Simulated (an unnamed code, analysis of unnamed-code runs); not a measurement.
# Migration in MgH2 (P4_2/mnm): V_Mg hop (3.0 Å), charge −2, part 2 of 3

How high is the barrier when Mg changes place in MgH2 (P4_2/mnm)? The case: V_Mg hop (3.0 Å), charge −2, in a cell of 72 host atoms with 1 Mg taken out.

unnamed code; plane-wave PAW DFT, r2SCAN; nudged elastic band between two relaxed defect structures at fixed charge in a uniform background.

So far: Set-up; Relaxation of the start point, charge −2.

## Step 3: Relaxation of the end point, charge −2

Level of this step: plane-wave PAW DFT, r2SCAN; relaxation of all atoms of a defect supercell at fixed charge in a uniform background (unnamed code).

The end point is relaxed in the same cell and settings, so that the two energies compare. Atoms more than 3.2 Å from the middle of the hop start where the first relaxation left them, the nearer ones on or close to their ideal places, with small random displacements.

The input, qm2.end/input.yaml:

```yaml
crystal:
  lattice:
    - [8.97000988, 0.0, 0.0]
    - [0.0, 8.97000988, 0.0]
    - [0.0, 0.0, 8.98962369]
  atoms:
    - { symbol: Mg, position: [0.25001242, 0.24999122, 0.1659481] }
    - { symbol: Mg, position: [4.15e-06, 6.61e-06, -0.0011085] }
[... 4 atom lines left out ...]
    - { symbol: Mg, position: [0.25, 0.25, 0.5] }
[... 1 atom line left out ...]
    - { symbol: H, position: [0.34769609, 0.34769609, 0.33333333] }
[... 5 atom lines left out ...]
    - { symbol: H, position: [0.34769609, 0.34769609, 0.66666667] }
[... 9 atom lines left out ...]
    - { symbol: Mg, position: [0.25, 0.75, 0.5] }
[... 2 atom lines left out ...]
    - { symbol: H, position: [0.40230391, 0.59769609, 0.5] }
[... 13 atom lines left out ...]
    - { symbol: H, position: [0.5974924, 0.40251717, 0.16595712] }
    - { symbol: Mg, position: [0.75, 0.25, 0.5] }
[... 4 atom lines left out ...]
    - { symbol: H, position: [0.59769609, 0.40230391, 0.5] }
[... 12 atom lines left out ...]
    - { symbol: Mg, position: [0.75, 0.75, 0.5] }
    - { symbol: Mg, position: [0.5, 0.5, 0.666667] }
[... 2 atom lines left out ...]
    - { symbol: H, position: [0.65230391, 0.65230391, 0.33333333] }
[... 4 atom lines left out ...]
    - { symbol: H, position: [0.65230391, 0.65230391, 0.66666667] }
    - { symbol: H, position: [0.59638025, 0.90312379, 0.83401091] }
total_charge: -2
basis:
  ecutwfc: 500
  xc_grid: 2
hamiltonian:
  xc: r2scan
kpoints:
  mp_grid: { grid: [1, 1, 1] }
scf:
  occupations: { method: fixed }
  max_iter: 150
output:
  forces: true
relax:
  f_tol: 0.02
  max_steps: 70
  random_displacement: { amplitude: 0.01, seed: 2212 }
```

Started as:

```
$ dft run input.yaml --threads 4 --pin off --max-ram 14131MiB --backend cpu --events-out ev --progress --plain --runs-dir out
```

Numbers of over 12 decimals in the logs are rounded to 6 here.

Output:

```text
[...]
Crystal: 71 atoms, lattice volume = 723.315 Å³
Basis set: ecut = 500 eV, 18333 PW (Γ), exchange–correlation on 144×144×144 points (8 copies of the dense FFT grid, shifted against one another)
Bands: 211, of which v1, the nominal top of the filled ones, is band 140 counted from 1 (139 counted from 0)
Symmetry: 1 space group operations
k-points: 1
[...]
SCF iter   1: F=—  HF=-45078.928028 eV  |F-HF|=—  |Δ(HF+E_count)|=         —  Δρ=1.34e-2  dr2=1.69e0  dr2_τ=1.34e-1  ethr=1.77e-3  ⟨swp⟩=7.0  Hψ=591  notcnv=0  defer=68
[...]
SCF iter   6: F=-45078.885010 eV  HF=-45078.885010 eV  |F-HF|=2.65e-7  |Δ(HF+E_count)|=   9.66e-6  Δρ=8.76e-6  dr2=4.44e-7  dr2_τ=9.46e-9  ethr=3.57e-9  ⟨swp⟩=4.0  Hψ=464  notcnv=0
SCF 1 converged in 6 iterations: F = -45078.885010 eV  dr2 = 4.44e-7
[...]
F+E_penalty+E_count = -45080.22604374 eV   max|allowed force component| = 5.228e-3 eV/Å
  atoms:
    - { symbol: Mg, position: [0.255144, 0.255208, 0.170096] }
    - { symbol: Mg, position: [-0.000104, -3.8955917054741846e-5, 0.000285] }
[...]
- { symbol: Mg, position: [0.255138, 0.255196, 0.496403] }
    [... 1 atom left out ...]
    - { symbol: H, position: [0.341160, 0.341189, 0.333257] }
[...]
- { symbol: H, position: [0.345112, 0.345186, 0.669587] }
[...]
- { symbol: Mg, position: [0.252292, 0.747557, 0.500689] }
[...]
- { symbol: H, position: [0.393477, 0.606415, 0.520320] }
[...]
- { symbol: Mg, position: [0.747477, 0.252372, 0.500699] }
    [... 4 atoms left out ...]
    - { symbol: H, position: [0.606315, 0.393539, 0.520315] }
    [... 13 atoms left out ...]
    - { symbol: Mg, position: [0.499882, 0.499959, 0.656853] }
    [... 2 atoms left out ...]
    - { symbol: H, position: [0.658642, 0.658696, 0.333250] }
    [... 4 atoms left out ...]
    - { symbol: H, position: [0.654666, 0.654725, 0.669599] }
    [... 1 atom left out ...]
[key lines of the parts left out:]
SCF converged after 5 iterations
Free energy (F): -45080.226044 eV
Fermi energy:    1.577252 eV
```

Elapsed: 22 s, on 4 threads of Arm Neoverse V1, shared host; peak memory 0.99 GiB; 83 s of CPU time.

Relaxation path:

```csv
step,energy less that of the first step (eV),largest force component (eV/Å)
1,0.0000,2.7936
2,-1.2033,0.3779
3,-1.3385,0.0314
4,-1.3410,0.0052
```

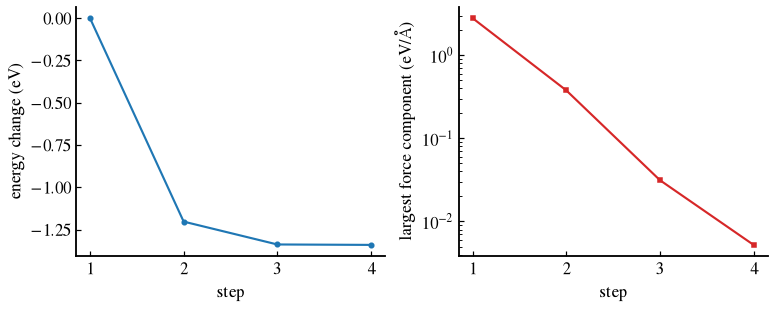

Energy and largest force along the relaxation.

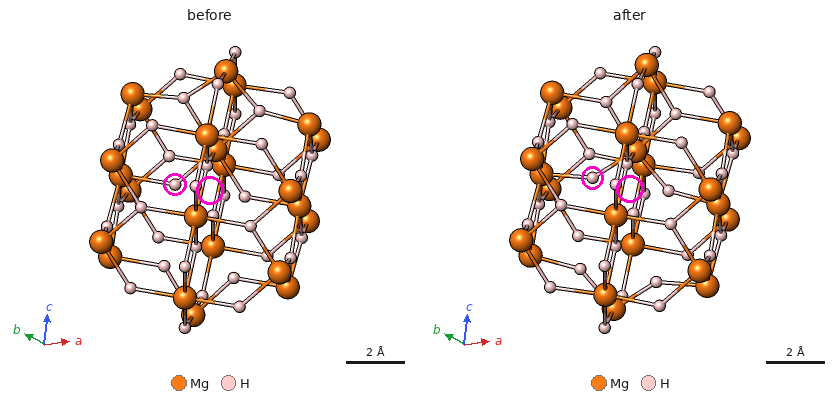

Before and after: the atoms that start within 5 Å of the centre. H28, which moves most, is ringed if it is among them. A ring with no atom in it marks the middle of the ideal hop.

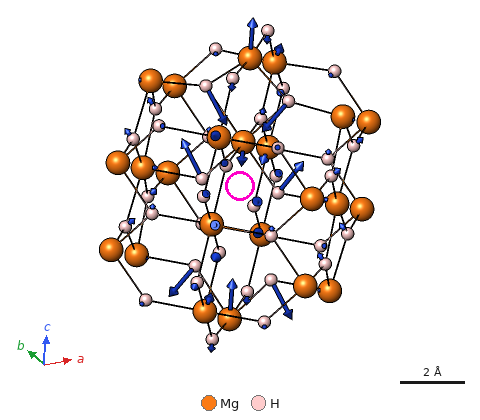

Displacements in the relaxation from the typed sites near the centre, exaggerated; the longest in the cell stands for 0.21 Å. A ring marks the middle of the ideal hop wherever no atom is near it.

The atoms that moved most (Å, from the sites as typed, ahead of the random displacement):

```csv
atom,dx,dy,dz,length
H28,-0.078,0.079,0.182,0.213
H48,0.078,-0.078,0.182,0.213
H42,0.080,-0.080,-0.179,0.212
H22,-0.080,0.080,-0.178,0.212
H34,0.080,-0.080,-0.178,0.211
H54,-0.082,0.079,-0.177,0.211
Mg56,0.000,0.000,0.181,0.181
Mg62,0.000,0.000,-0.089,0.089
```

Neighbours of Mg62 at the end:

```csv
atom,distance (Å)
H48,1.825
H28,1.825
H15,1.967
H70,1.967
H34,2.011
H54,2.011
Mg56,3.171
Mg61,3.423
Mg7,3.424
Mg43,3.440
Mg25,3.440
```

Read from the output:

```yaml
free_energy: -45080.2260 eV
r_m_s_move_of_the_farther_half_of_the_atoms: 0.03842 Å
largest_move_from_the_ideal_geometry_of_this_structure_a_common_shift_of_the_far_atoms_taken_out: 0.2261 Å
```

The relaxation gained 1.341 eV and ended with a largest force component of 0.0052 eV/Å. The end lies within 1 meV of the start.

(Part 2 of 3 ends here.)

[Logs are printed without paths, hosts, clocks, repeated set-up lines and the standing remarks that a program may print on its own settings, such as how far it seeks lower states.]

[Hosts, paths, dates, database ids (printed as entryN), source tags and the programs' standing remarks are cut or masked in the printed files.]
